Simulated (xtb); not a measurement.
# Run report: C2H7ClSi, energy and gradient calculation

The run: energy and gradient calculation of C2H7ClSi, SMILES C[SiH](C)Cl. Method and program: GFN2-xTB (xtb 6.7.1).

The geometry was optimised with GFN2-xTB.

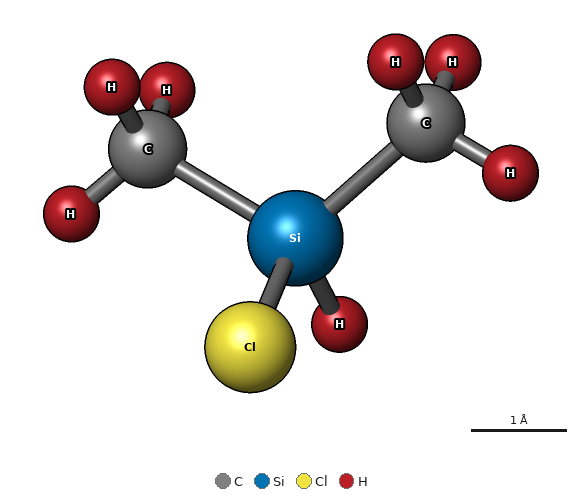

Figure 1. The structure (ball-and-stick view, seen at a tilt).

The input (mol.xyz)
```
11

C     -0.963360     1.261270    -0.178400
Si    -0.428780    -0.562340    -0.150480
C      1.359400    -0.728410     0.471750
Cl    -0.527030    -1.295860    -2.042580
H     -0.321380     1.854050    -0.825190
H     -0.923340     1.697740     0.814630
H     -1.980880     1.368450    -0.543950
H     -1.342660    -1.361100     0.671290
H      2.051080    -0.166020    -0.150290
H      1.457620    -0.359930     1.488390
H      1.684730    -1.764840     0.465420
```

Run on 1 thread of Arm Neoverse V1, 24 GiB of memory available, shared host.

Command:
```bash
xtb --json --grad --gfn 2 -- mol.xyz > out.txt
```

Output
```
* xtb version 6.7.1
   ID    Z sym.   atoms
    1    6 C      1, 3
    2   14 Si     2
    3   17 Cl     4
    4    1 H      5-11

           -------------------------------------------------
          |                Calculation Setup                |
           -------------------------------------------------

          program call               : xtb --json --grad --gfn 2 -- mol.xyz
          coordinate file            : mol.xyz
          omp threads                :                     1

           -------------------------------------------------
          |                 G F N 2 - x T B                 |
           -------------------------------------------------

      * Hamiltonian:
        H0-scaling (s, p, d)           1.850000    2.230000    2.230000
        zeta-weighting                 0.500000
      * Dispersion:
        s8                             2.700000
        a1                             0.520000
        a2                             5.000000
        s9                             5.000000
      * Repulsion:
        kExp                           1.500000    1.000000
        rExp                           1.000000
      * Coulomb:
        alpha                          2.000000
        third order                    shell-resolved
        anisotropic                    true
        a3                             3.000000
        a5                             4.000000
        cn-shift                       1.200000
        cn-exp                         4.000000
        max-rad                        5.000000

          ...................................................
          :                      SETUP                      :
          :.................................................:
          :  # basis functions                  35          :
          :  # atomic orbitals                  33          :
          :  # shells                           17          :
          :  # electrons                        26          :
          :  max. iterations                   250          :
          :  Hamiltonian                  GFN2-xTB          :
          :  restarted?                      false          :
          :  GBSA solvation                  false          :
          :  PC potential                    false          :
          :  electronic temp.          300.0000000     K    :
          :  accuracy                    1.0000000          :
          :  -> integral cutoff          0.2500000E+02      :
          :  -> integral neglect         0.1000000E-07      :
          :  -> SCF convergence          0.1000000E-05 Eh   :
          :  -> wf. convergence          0.1000000E-03 e    :
          :  Broyden damping             0.4000000          :
          :  net charge                          0          :
          :  unpaired electrons                  0          :
          ...................................................

 iter      E             dE          RMSdq      gap      omega  full diag
   1    -14.2084139 -0.142084E+02  0.481E+00    7.10       0.0  T
   2    -14.2945381 -0.861242E-01  0.176E+00    5.93       1.0  T
   3    -14.3017945 -0.725641E-02  0.169E+00    6.66       1.0  T
   4    -14.3096864 -0.789181E-02  0.617E-01    6.36       1.0  T
   5    -14.3095614  0.124933E-03  0.383E-01    6.39       1.0  T
   6    -14.3097331 -0.171722E-03  0.989E-02    6.36       1.0  T
   7    -14.3097550 -0.218659E-04  0.457E-02    6.33       1.0  T
   8    -14.3097600 -0.500845E-05  0.303E-02    6.34       1.0  T
   9    -14.3097624 -0.242776E-05  0.192E-02    6.33       1.6  T
  10    -14.3097642 -0.170861E-05  0.877E-03    6.34       3.4  T
  11    -14.3097643 -0.150595E-06  0.343E-03    6.34       8.8  T
  12    -14.3097643 -0.438939E-07  0.116E-03    6.34      25.9  T
  13    -14.3097644 -0.888454E-08  0.503E-04    6.33      59.9  T
  14    -14.3097644 -0.131700E-08  0.130E-04    6.33     232.5  T

   *** convergence criteria satisfied after 14 iterations ***

         #    Occupation            Energy/Eh            Energy/eV
      -------------------------------------------------------------
         1        2.0000           -1.0461510             -28.4672
       ...           ...                  ...                  ...
         7        2.0000           -0.4727036             -12.8629
         8        2.0000           -0.4709992             -12.8165
         9        2.0000           -0.4445445             -12.0967
        10        2.0000           -0.4379957             -11.9185
        11        2.0000           -0.4349055             -11.8344
        12        2.0000           -0.4136943             -11.2572
        13        2.0000           -0.4060977             -11.0505 (HOMO)
        14                         -0.1732988              -4.7157 (LUMO)
        15                         -0.1594504              -4.3389
        16                         -0.1463963              -3.9836
        17                         -0.0392686              -1.0686
        18                         -0.0306043              -0.8328
       ...                                ...                  ...
        33                          0.7588566              20.6495
      -------------------------------------------------------------
                  HL-Gap            0.2327990 Eh            6.3348 eV
             Fermi-level           -0.2896983 Eh           -7.8831 eV

 SCC (total)                   0 d,  0 h,  0 min,  0.006 sec
 SCC setup                      ...        0 min,  0.000 sec (  1.139%)
 Dispersion                     ...        0 min,  0.000 sec (  0.812%)
 classical contributions        ...        0 min,  0.000 sec (  0.145%)
 integral evaluation            ...        0 min,  0.001 sec ( 11.918%)
 iterations                     ...        0 min,  0.004 sec ( 62.375%)
 molecular gradient             ...        0 min,  0.001 sec ( 22.290%)
 printout                       ...        0 min,  0.000 sec (  1.024%)

         :::::::::::::::::::::::::::::::::::::::::::::::::::::
         ::                     SUMMARY                     ::
         :::::::::::::::::::::::::::::::::::::::::::::::::::::
         :: total energy             -14.166364885103 Eh    ::
         :: gradient norm              0.000688767544 Eh/a0 ::
         :: HOMO-LUMO gap              6.334782653974 eV    ::
         ::.................................................::
         :: SCC energy               -14.309753797944 Eh    ::
         :: -> isotropic ES            0.023656476336 Eh    ::
         :: -> anisotropic ES          0.002597600171 Eh    ::
         :: -> anisotropic XC          0.005494646815 Eh    ::
         :: -> dispersion             -0.006301064298 Eh    ::
         :: repulsion energy           0.143388912841 Eh    ::
         :: add. restraining           0.000000000000 Eh    ::
         :: total charge               0.000000000000 e     ::
         :::::::::::::::::::::::::::::::::::::::::::::::::::::

           -------------------------------------------------
          |                Property Printout                |
           -------------------------------------------------

    * Orbital Energies and Occupations

         #    Occupation            Energy/Eh            Energy/eV
      -------------------------------------------------------------
         1        2.0000           -1.0461510             -28.4672
         2        2.0000           -0.7201563             -19.5965
         3        2.0000           -0.5801402             -15.7864
         4        2.0000           -0.5601045             -15.2412
         5        2.0000           -0.4803317             -13.0705
         6        2.0000           -0.4781477             -13.0111
         7        2.0000           -0.4727036             -12.8629
         8        2.0000           -0.4709992             -12.8165
         9        2.0000           -0.4445445             -12.0967
        10        2.0000           -0.4379957             -11.9185
        11        2.0000           -0.4349055             -11.8344
        12        2.0000           -0.4136943             -11.2572
        13        2.0000           -0.4060977             -11.0505 (HOMO)
        14                         -0.1732988              -4.7157 (LUMO)
        15                         -0.1594504              -4.3389
        16                         -0.1463963              -3.9836
        17                         -0.0392686              -1.0686
        18                         -0.0306043              -0.8328
        19                         -0.0027806              -0.0757
        20                          0.0339205               0.9230
        21                          0.0339253               0.9232
        22                          0.0457408               1.2447
        23                          0.0490319               1.3342
        24                          0.1463446               3.9822
       ...                                ...                  ...
        33                          0.7588566              20.6495
      -------------------------------------------------------------
                  HL-Gap            0.2327990 Eh            6.3348 eV
             Fermi-level           -0.2896983 Eh           -7.8831 eV

     #   Z          covCN         q      C6AA      α(0)
     1   6          3.649    -0.202    24.858     7.162
     2  14          3.471     0.505   101.744    19.592
     3   6          3.649    -0.202    24.858     7.162
     4  17          0.804    -0.270   107.621    15.870
     5   1          0.925     0.045     2.385     2.415
     6   1          0.925     0.033     2.542     2.493
     7   1          0.925     0.037     2.486     2.466
     8   1          0.918    -0.063     4.420     3.288
     9   1          0.925     0.045     2.385     2.415
    10   1          0.925     0.033     2.544     2.494
    11   1          0.925     0.037     2.485     2.465

 Mol. C6AA /au·bohr⁶  :       1738.602936
 Mol. C8AA /au·bohr⁸  :      59585.192969
 Mol. α(0) /au        :         67.823141

Wiberg/Mayer (AO) data.
largest (>0.10) Wiberg bond orders for each atom

 ---------------------------------------------------------------------------
     #   Z sym  total        # sym  WBO       # sym  WBO       # sym  WBO
 ---------------------------------------------------------------------------
     1   6      3.984 --     6      0.991     7      0.987     5      0.982
                             2      0.911
     2  14      3.814 --     4      1.058     1      0.911     3      0.911
                             8      0.880
     3   6      3.984 --    10      0.991    11      0.987     9      0.982
                             2      0.911
     4  17      1.176 --     2      1.058
     5   1      0.998 --     1      0.982
     6   1      0.999 --     1      0.991
     7   1      0.999 --     1      0.987
     8   1      0.996 --     2      0.880
     9   1      0.998 --     3      0.982
    10   1      0.999 --     3      0.991
    11   1      0.999 --     3      0.987
 ---------------------------------------------------------------------------

Topologies differ in total number of bonds
Writing topology from bond orders to xtbtopo.mol

molecular dipole:
                 x           y           z       tot (Debye)
 q only:        0.026       0.280       0.761
   full:        0.148       0.423       0.763       2.248
molecular quadrupole (traceless):
                xx          xy          yy          xz          yz          zz
 q only:        2.178      -0.295       0.655      -1.345      -3.195      -2.834
  q+dip:        2.764      -0.571       0.890      -1.470      -3.869      -3.655
   full:        2.596      -0.981       0.871      -1.034      -3.396      -3.466

           -------------------------------------------------
          | TOTAL ENERGY              -14.166364885103 Eh   |
          | GRADIENT NORM               0.000688767544 Eh/α |
          | HOMO-LUMO GAP               6.334782653974 eV   |
           -------------------------------------------------

------------------------------------------------------------------------
------------------------------------------------------------------------
 total:
 *  cpu-time:     0 d,  0 h,  0 min,  0.015 sec
 * ratio c/w:     1.000 speedup
 SCF:
 *  cpu-time:     0 d,  0 h,  0 min,  0.006 sec
 * ratio c/w:     1.000 speedup
```

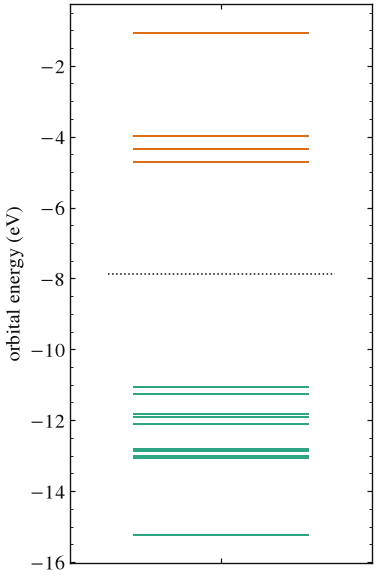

Figure 2. Orbital energies near the frontier; the dotted line parts filled from empty levels, and levels within 0.02 eV of each other stand side by side. Highest filled −11.05 eV, lowest empty −4.72 eV, 6.33 eV apart.

Summary

| quantity | value |
| --- | --- |
| outcome | converged |
| electrons treated | 26 |
| total energy | −14.166365 hartree |
| dispersion energy | −0.006301 hartree |
| basis functions | 35 |
| largest force | 0.021 eV/Å |
| HOMO | −11.05 eV |
| LUMO | −4.72 eV |
| dipole moment | 2.25 D |
| peak memory | 0.072 GiB |
